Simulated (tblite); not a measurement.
## Geometry relaxation of C5H7FO2

C5H7FO2, SMILES C=C(F)C(=O)OCC, computed with GFN2-xTB geometry optimisation, gas phase (tblite 0.8.0).

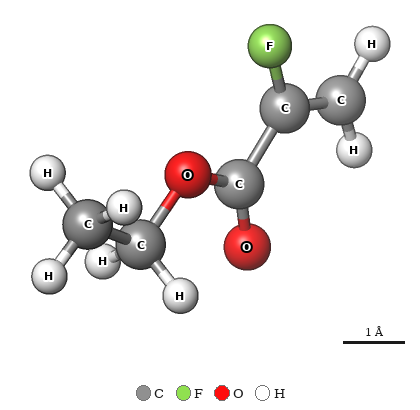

**Figure 1.** The structure as given in the input (ball-and-stick view, seen at a tilt).

Input file
```
{"job": {"xc": "GFN2-xTB", "basis": "xTB", "kind": "relax"}, "charge": 0, "multiplicity": 1}
C      3.267700    -0.321700     0.270500
C      2.053800     0.211000     0.002500
F      1.970200     1.418300    -0.562800
C      0.787600    -0.479200     0.323000
O      0.711600    -1.590700     0.862200
O     -0.263400     0.290000    -0.048800
C     -1.541800    -0.282300     0.213700
C     -2.598400     0.693400    -0.249600
H      3.365300    -1.297600     0.736900
H      4.155700     0.226500     0.023200
H     -1.657700    -0.464800     1.291200
H     -1.645600    -1.235300    -0.323800
H     -2.510600     1.649200     0.275100
H     -2.488700     0.891900    -1.326700
H     -3.610200     0.299500    -0.070800
```

The first line tells a small driver script what to run in tblite; the rest is the geometry in Å.

Hardware: 1 CPU thread, shared host.

Launched with:
```bash
OMP_NUM_THREADS=1 python <driver script> task.json out
```

Output
```
step      E/eV     max force
  0    -737.72009    2.582
  1    -737.78734    2.353
  2    -737.82961    0.384
  3    -737.83317    0.283
  4    -737.83528    0.117
  5    -737.83609    0.075
  6    -737.83704    0.059
  7    -737.83732    0.047
  8    -737.83765    0.046
  9    -737.83791    0.045
 10    -737.83812    0.030
 11    -737.83812    0.030
 12    -737.83820    0.027
 13    -737.83838    0.036
 14    -737.83846    0.036
 15    -737.83859    0.038
 16    -737.83869    0.033
 17    -737.83876    0.030
 18    -737.83887    0.039
 19    -737.83900    0.040
 20    -737.83907    0.024
 21    -737.83913    0.019
 22    -737.83917    0.018
 23    -737.83919    0.011
 24    -737.83920    0.007
 25    -737.83921    0.006
 26    -737.83921    0.009
 27    -737.83921    0.007
 28    -737.83921    0.003
```

Trajectory as extended XYZ (Å, eV, eV/Å), 7 of the 12 frames kept, from step=0 to step=28
```
15
Properties=species:S:1:pos:R:3:forces:R:3 step=0 energy=-737.72009
C     3.2677   -0.3217    0.2705   -1.1310   0.2460  -0.1250
C     2.0538    0.2110    0.0025    1.6410  -1.0460   0.5480
F     1.9702    1.4183   -0.5628   -0.1830   0.0990  -0.0700
C     0.7876   -0.4792    0.3230   -0.8220  -1.0840   0.5780
O     0.7116   -1.5907    0.8622    0.0730   2.3110  -1.1490
O    -0.2634    0.2900   -0.0488    0.5440  -1.1490   0.5160
C    -1.5418   -0.2823    0.2137   -0.3610   0.0830   0.0450
C    -2.5984    0.6934   -0.2496   -0.5350   0.4250  -0.4250
H     3.3653   -1.2976    0.7369   -0.1720   0.4030  -0.2060
H     4.1557    0.2265    0.0232    0.1180   0.0110  -0.0080
H    -1.6577   -0.4648    1.2912    0.1890  -0.0950  -0.1010
H    -1.6456   -1.2353   -0.3238    0.1610   0.0540   0.1210
H    -2.5106    1.6492    0.2751    0.0560  -0.2160  -0.0690
H    -2.4887    0.8919   -1.3267   -0.0360  -0.0910   0.3910
H    -3.6102    0.2995   -0.0708    0.4590   0.0480  -0.0470
15
Properties=species:S:1:pos:R:3:forces:R:3 step=5 energy=-737.83609
C     3.2655   -0.3191    0.2698    0.0480   0.0100   0.0020
C     2.0742    0.1964    0.0124   -0.0340   0.0110   0.0160
F     1.9632    1.4085   -0.5599   -0.0410   0.0220  -0.0210
C     0.7802   -0.4751    0.3238   -0.0590   0.0260  -0.0060
O     0.7100   -1.5599    0.8456   -0.0010  -0.0280   0.0060
O    -0.2608    0.2639   -0.0378    0.0160   0.0470  -0.0200
C    -1.5577   -0.2809    0.2150    0.0350  -0.0090   0.0090
C    -2.6069    0.7053   -0.2585    0.0110   0.0050  -0.0050
H     3.3543   -1.2846    0.7297   -0.0590  -0.0140   0.0010
H     4.1595    0.2237    0.0241    0.0750  -0.0070  -0.0030
H    -1.6506   -0.4716    1.2888    0.0010  -0.0530   0.0290
H    -1.6402   -1.2345   -0.3167   -0.0150  -0.0460   0.0250
H    -2.5076    1.6462    0.2740    0.0230   0.0280   0.0020
H    -2.4907    0.8914   -1.3217   -0.0050   0.0210  -0.0240
H    -3.5967    0.2983   -0.0727    0.0050  -0.0130  -0.0100
15
Properties=species:S:1:pos:R:3:forces:R:3 step=10 energy=-737.83812
C     3.2674   -0.3144    0.2693   -0.0260   0.0010  -0.0020
C     2.0742    0.2015    0.0141    0.0050   0.0040  -0.0090
F     1.9532    1.4111   -0.5631   -0.0020  -0.0010   0.0060
C     0.7791   -0.4727    0.3243    0.0010   0.0140  -0.0040
O     0.7060   -1.5590    0.8433    0.0260   0.0000  -0.0010
O    -0.2608    0.2666   -0.0380   -0.0070  -0.0120   0.0050
C    -1.5552   -0.2828    0.2162   -0.0200  -0.0130   0.0050
C    -2.6036    0.7056   -0.2588    0.0010  -0.0080   0.0000
H     3.3400   -1.2832    0.7282   -0.0220   0.0200  -0.0040
H     4.1711    0.2168    0.0256   -0.0170  -0.0230   0.0080
H    -1.6484   -0.4815    1.2904    0.0090   0.0170  -0.0080
H    -1.6415   -1.2408   -0.3096    0.0170   0.0110  -0.0100
H    -2.5020    1.6482    0.2719    0.0100  -0.0070   0.0090
H    -2.4905    0.8952   -1.3227    0.0210  -0.0110   0.0020
H    -3.5935    0.2975   -0.0751    0.0060   0.0080   0.0050
15
Properties=species:S:1:pos:R:3:forces:R:3 step=15 energy=-737.83859
C     3.2635   -0.3142    0.2687    0.0270  -0.0130   0.0060
C     2.0724    0.2031    0.0122   -0.0230   0.0290  -0.0070
F     1.9526    1.4130   -0.5631   -0.0070   0.0170  -0.0100
C     0.7790   -0.4716    0.3238    0.0000  -0.0150   0.0020
O     0.7114   -1.5585    0.8430   -0.0040   0.0110  -0.0050
O    -0.2622    0.2654   -0.0374    0.0130   0.0120  -0.0040
C    -1.5564   -0.2842    0.2165    0.0160  -0.0040   0.0040
C    -2.6030    0.7049   -0.2586    0.0050  -0.0050   0.0030
H     3.3346   -1.2816    0.7287   -0.0270  -0.0140   0.0070
H     4.1690    0.2129    0.0268    0.0050   0.0020  -0.0030
H    -1.6473   -0.4791    1.2907   -0.0070  -0.0150   0.0060
H    -1.6388   -1.2404   -0.3121   -0.0070  -0.0110   0.0070
H    -2.4997    1.6464    0.2734    0.0100   0.0020   0.0000
H    -2.4862    0.8928   -1.3223    0.0030   0.0010   0.0000
H    -3.5933    0.2990   -0.0742   -0.0030   0.0030  -0.0060
15
Properties=species:S:1:pos:R:3:forces:R:3 step=17 energy=-737.83876
C     3.2618   -0.3143    0.2685    0.0130  -0.0050   0.0040
C     2.0712    0.2051    0.0112    0.0160   0.0140  -0.0010
F     1.9517    1.4155   -0.5639   -0.0050  -0.0040  -0.0020
C     0.7790   -0.4715    0.3234    0.0140   0.0190  -0.0070
O     0.7138   -1.5581    0.8428   -0.0170   0.0020  -0.0030
O    -0.2622    0.2657   -0.0374    0.0060  -0.0050   0.0030
C    -1.5556   -0.2849    0.2167   -0.0090  -0.0100   0.0080
C    -2.6023    0.7044   -0.2584    0.0060  -0.0070   0.0030
H     3.3299   -1.2822    0.7296   -0.0270   0.0100  -0.0070
H     4.1687    0.2112    0.0271   -0.0030  -0.0050   0.0010
H    -1.6473   -0.4790    1.2916   -0.0010  -0.0200  -0.0110
H    -1.6379   -1.2411   -0.3129   -0.0050   0.0010   0.0220
H    -2.4978    1.6456    0.2741    0.0070   0.0030  -0.0050
H    -2.4838    0.8916   -1.3221   -0.0050   0.0050   0.0030
H    -3.5936    0.3000   -0.0742    0.0080   0.0020  -0.0090
15
Properties=species:S:1:pos:R:3:forces:R:3 step=22 energy=-737.83917
C     3.2591   -0.3132    0.2681    0.0000   0.0040   0.0000
C     2.0712    0.2109    0.0094   -0.0110   0.0020   0.0000
F     1.9498    1.4201   -0.5664    0.0070   0.0050  -0.0050
C     0.7807   -0.4679    0.3222   -0.0130  -0.0110   0.0070
O     0.7165   -1.5553    0.8407    0.0040   0.0050  -0.0030
O    -0.2628    0.2658   -0.0367   -0.0060   0.0100   0.0000
C    -1.5550   -0.2877    0.2184    0.0000  -0.0020   0.0000
C    -2.5994    0.7030   -0.2576   -0.0020   0.0010  -0.0020
H     3.3133   -1.2814    0.7299    0.0060  -0.0020  -0.0010
H     4.1695    0.2057    0.0283    0.0120  -0.0060   0.0030
H    -1.6471   -0.4844    1.2923    0.0040  -0.0030   0.0060
H    -1.6371   -1.2441   -0.3098   -0.0010  -0.0080  -0.0020
H    -2.4917    1.6442    0.2742    0.0010   0.0040   0.0000
H    -2.4795    0.8902   -1.3209    0.0010   0.0030  -0.0060
H    -3.5921    0.3022   -0.0759   -0.0030  -0.0030   0.0030
15
Properties=species:S:1:pos:R:3:forces:R:3 step=28 energy=-737.83921
C     3.2587   -0.3128    0.2681    0.0010  -0.0010   0.0000
C     2.0709    0.2119    0.0091    0.0000  -0.0020   0.0000
F     1.9507    1.4211   -0.5673    0.0020  -0.0020   0.0010
C     0.7801   -0.4672    0.3221    0.0000   0.0030   0.0000
O     0.7166   -1.5547    0.8403    0.0020   0.0020  -0.0010
O    -0.2638    0.2663   -0.0362    0.0000   0.0020  -0.0020
C    -1.5554   -0.2883    0.2186    0.0010   0.0010   0.0000
C    -2.5995    0.7028   -0.2577    0.0000  -0.0010   0.0010
H     3.3127   -1.2813    0.7295   -0.0010   0.0000   0.0000
H     4.1708    0.2038    0.0292    0.0010   0.0000   0.0000
H    -1.6467   -0.4854    1.2927   -0.0020   0.0000   0.0000
H    -1.6371   -1.2450   -0.3096    0.0000   0.0010   0.0000
H    -2.4911    1.6442    0.2739   -0.0010  -0.0010   0.0000
H    -2.4791    0.8904   -1.3211   -0.0010  -0.0020   0.0010
H    -3.5923    0.3022   -0.0758   -0.0010   0.0010   0.0000
```

Key numbers

- outcome: converged
- total energy: −737.8392 eV
- peak memory: 0.18 GiB

The GFN2-xTB geometry optimisation behind this (15 atoms in its input) took 0.18 s of wall time on one thread of Arm Neoverse V1. The machine was shared, so the time is rough.
